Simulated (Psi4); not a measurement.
# LiH (SMILES [LiH]) at MP2/cc-pVTZ

What is the vertical singlet–triplet gap of LiH at MP2/cc-pVTZ? 

The results are computed with Psi4 1.11.

**1. The molecule**

LiH has 2 atoms, charge 0, and is taken as a singlet. SMILES: `[LiH]`. The bond length is the measured one.

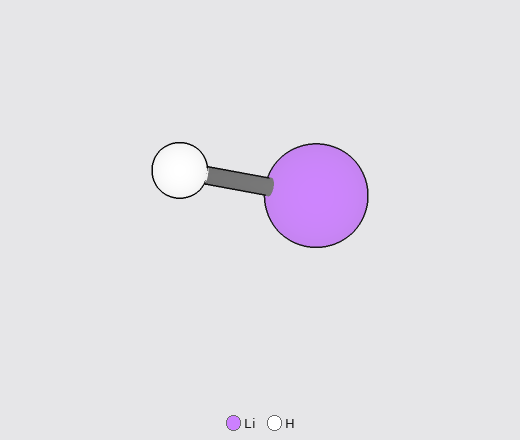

Viewed from a chosen angle; lithium purple, hydrogen white.

**2. The energy at MP2/cc-pVTZ**

calc.inp reads:

```
memory 1600 mb

molecule system {
  0 1
  Li
  H 1 r2

  r2 = 1.5957
  units angstrom
  symmetry c1
}

set basis cc-pVTZ
set reference rhf
set puream true
set e_convergence 1e-09
set d_convergence 1e-08
set scf_type pk
set num_frozen_docc 0
set mp2_type conv

energy_value = energy("mp2")
print_variables()
```

On the command line:

```
$ psi4 -i calc.inp -o calc.out -n 1
```

calc.out:

```text
[...]
  Running in c1 symmetry.
[...]
  Nuclear repulsion =    0.994881012727956
[...]
  Multiplicity = 1
[...]
  Nalpha       = 2
  Nbeta        = 2
[...]
    Number of basis functions: 44
[...]
   @RHF iter   1:    -7.97290167971690   -2.67283e-01   2.43597e-03 ADIIS/DIIS
[...]
   @RHF iter   8:    -7.98664923434760   -7.04503e-12   3.36274e-09 DIIS
[...]
    Orbital Energies [Eh]
    ---------------------
    Doubly Occupied:
       1A     -2.446473     2A     -0.301278
    Virtual:
       3A     -0.000295     4A      0.034759     5A      0.034759
       6A      0.073336     7A      0.128837     8A      0.128837
       9A      0.130089    10A      0.187211    11A      0.210282
      12A      0.210282    13A      0.216164    14A      0.216164
      15A      0.300931    16A      0.451258    17A      0.468210
      18A      0.468210    19A      0.517934    20A      0.517934
      21A      0.529278    22A      0.529278    23A      0.537001
      24A      0.537001    25A      0.573443    26A      0.630231
[...]
  @RHF Final Energy:    -7.98664923434760
   => Energetics <=
    Nuclear Repulsion Energy =              0.9948810127279565
    One-Electron Energy =                 -12.4675574801370050
    Two-Electron Energy =                   3.4860272330614457
    Total Energy =                         -7.9866492343476025
[...]
 Multipole Moments:
 ------------------------------------------------------------------------------------
     Multipole            Electronic (a.u.)      Nuclear  (a.u.)        Total (a.u.)
 ------------------------------------------------------------------------------------
 L = 1.  Multiply by 2.5417464519 to convert [e a0] to [Debye]
 Dipole X            :          0.0000000            0.0000000            0.0000000
 Dipole Y            :         -0.0000000            0.0000000           -0.0000000
 Dipole Z            :         -3.8560246            1.5004326           -2.3555920
 Magnitude           :                                                    2.3555920
[...]
	SCS-MP2 Total Energy (a.u.)        :    -8.03356306131672
	SOS-MP2 Total Energy (a.u.)        :    -8.03346572709884
	SCSN-MP2 Total Energy (a.u.)       :    -7.98716315901805
[...]
	SOS-PI-MP2 Total Energy (a.u.)     :    -8.04126847589071
[...]
	MP2 Total Energy (a.u.)            :    -8.02595498096062
[...]
```

It took 2.7 s on 1 thread of AMD EPYC 7R43 (Zen 3), shared host; peak memory 0.3 GiB.

**3. The triplet at the same level**

run.py reads:

```python
import psi4

psi4.set_memory(1600000000)
psi4.set_num_threads(1)
psi4.set_output_file('psi4.out', False)

m = psi4.geometry("""
0 3
Li
H 1 1.5957
symmetry c1
""")

psi4.set_options({
    'basis': 'cc-pVTZ',
    'reference': 'uhf',
    'puream': True,
    'e_convergence': 1e-09,
    'd_convergence': 1e-08,
    'scf_type': 'pk',
    'num_frozen_docc': 0,
    'mp2_type': 'conv',
    'maxiter': 100,
})

energy_value, wavefunction = psi4.energy('mp2', molecule=m, return_wfn=True)
print('E =', round(energy_value, 9))
```

On the command line:

```
$ python run.py
```

psi4.out:

```text
[...]
  Running in c1 symmetry.
[...]
  Nuclear repulsion =    0.994881012727956
[...]
  Multiplicity = 3
[...]
  Nalpha       = 3
  Nbeta        = 1
[...]
    Number of basis functions: 44
[...]
   @UHF iter   1:    -7.88138422877829   -1.75766e-01   2.38176e-03 ADIIS/DIIS
[...]
   @UHF iter  10:    -7.90257472344370   -4.27125e-12   2.16158e-09 DIIS
[...]
   @S^2 Observed:                2.000012546E+00
[...]
    Orbital Energies [Eh]
    ---------------------
    Alpha Occupied:
       1A     -2.492021     2A     -0.636036     3A     -0.174382
    Alpha Virtual:
       4A      0.018018     5A      0.018018     6A      0.039755
       7A      0.104480     8A      0.104480     9A      0.109955
      10A      0.161345    11A      0.185793    12A      0.185793
      13A      0.199755    14A      0.199755    15A      0.268329
      16A      0.369692    17A      0.440097    18A      0.440097
      19A      0.464009    20A      0.490177    21A      0.490177
      22A      0.515085    23A      0.515085    24A      0.520079
      25A      0.520079    26A      0.633400    27A      0.666646
[...]
  @UHF Final Energy:    -7.90257472344370
   => Energetics <=
    Nuclear Repulsion Energy =              0.9948810127279565
    One-Electron Energy =                 -12.0186941903565661
    Two-Electron Energy =                   3.1212384541849052
    Total Energy =                         -7.9025747234437045
  UHF NO Occupations:
  HONO-2 :    1  A 1.9999937
  HONO-1 :    2  A 1.0000000
[...]
 Multipole Moments:
 ------------------------------------------------------------------------------------
     Multipole            Electronic (a.u.)      Nuclear  (a.u.)        Total (a.u.)
 ------------------------------------------------------------------------------------
 L = 1.  Multiply by 2.5417464519 to convert [e a0] to [Debye]
 Dipole X            :         -0.0000000            0.0000000           -0.0000000
 Dipole Y            :          0.0000000            0.0000000            0.0000000
 Dipole Z            :          0.2783780            1.5004326            1.7788106
 Magnitude           :                                                    1.7788106
[...]
	SCS-MP2 Total Energy (a.u.)        :    -7.91705833175928
	SOS-MP2 Total Energy (a.u.)        :    -7.91794982042606
	SCSN-MP2 Total Energy (a.u.)       :    -7.90411231805747
[...]
	SOS-PI-MP2 Total Energy (a.u.)     :    -7.91913252019394
[...]
	MP2 Total Energy (a.u.)            :    -7.91527535442572
[...]
```

Standard output:

```text
E = -7.915275354
```

Run time: 2.7 s. Hardware: 1 thread of AMD EPYC 7R43 (Zen 3), shared host; peak memory 0.3 GiB.

**4. Outcome**

Level: MP2/cc-pVTZ.

```
                                                           quantity        value
                                              singlet: total energy  -8.02595 Eh
                       singlet: HOMO energy (Hartree–Fock orbitals)     -8.20 eV
                       singlet: LUMO energy (Hartree–Fock orbitals)     -0.01 eV
                     singlet: HOMO–LUMO gap (Hartree–Fock orbitals)      8.19 eV
                                        singlet: correlation energy    -39.3 mEh
                                              triplet: total energy  -7.91528 Eh
triplet: HOMO energy (Hartree–Fock orbitals) (highest over α and β)     -4.75 eV
 triplet: LUMO energy (Hartree–Fock orbitals) (lowest over α and β)     -1.34 eV
                                        triplet: correlation energy    -12.7 mEh
                         triplet: ⟨S²⟩ of the reference determinant        2.000
                   vertical energy of the triplet above the singlet     3.012 eV
```

What this shows: At this shape the triplet lies 3.01 eV (69 kcal/mol) above the singlet.
